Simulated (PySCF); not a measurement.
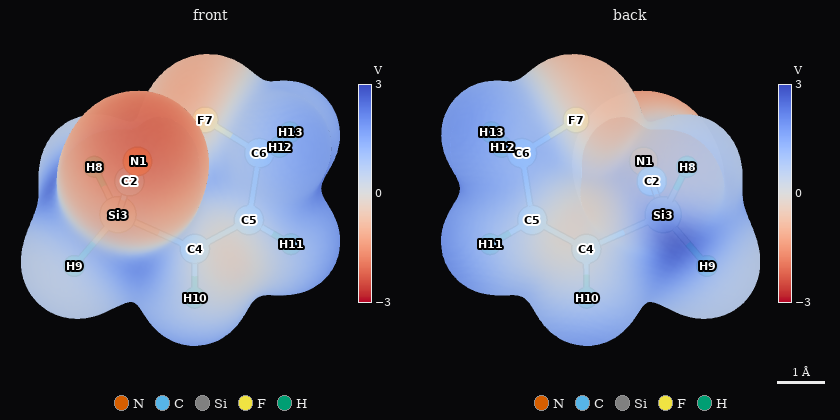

The picture shows: C4H6FNSi (SMILES N#C[SiH2]/C=C\CF). The molecular electrostatic potential painted on the density surface at 0.004 e/bohr³, seen from the front and from behind; red is negative and blue positive.

Geometry: GFN2-xTB.

Level of theory: PBE0/pcSseg-1, SCF density, gas phase, non-relativistic (PySCF).

Input

```
{"job": {"kind": "nmr", "xc": "PBE0", "basis": "pcSseg-1"}, "charge": 0, "multiplicity": 1}
N      2.326999     1.471520     1.389708
C      1.974140     0.539896     0.824465
Si     1.377905    -0.956387    -0.126456
C     -0.057778    -0.360583    -1.200042
C     -1.159194     0.252583    -0.789438
C     -1.506248     0.557305     0.631485
F     -0.751951    -0.174425     1.515927
H      1.050807    -2.020195     0.815804
H      2.483805    -1.319283    -1.022888
H      0.050469    -0.516215    -2.265909
H     -1.913963     0.595440    -1.487831
H     -1.323928     1.615359     0.860117
H     -2.555451     0.315470     0.837330
```

Command:

```sh
OMP_NUM_THREADS=1 python probes_run.py task.json out
```

Where is the surface potential most negative and most positive?

The most negative region (about −2.1 V, or −48 kcal/mol for a unit charge) lies over N1, the most positive (about +2.4 V, or +55 kcal/mol for a unit charge) over Si3. N1 is a likely acceptor of a hydrogen bond.

What dipole moment does the calculation give?

Its dipole moment is 4.61 D.

Run time: the PBE0/pcSseg-1 NMR shielding run behind this (13 atoms in its input) took 39 s of wall time on one thread of Arm Neoverse N1, with a peak memory of 0.72 GiB. The host was shared, so the time is rough.
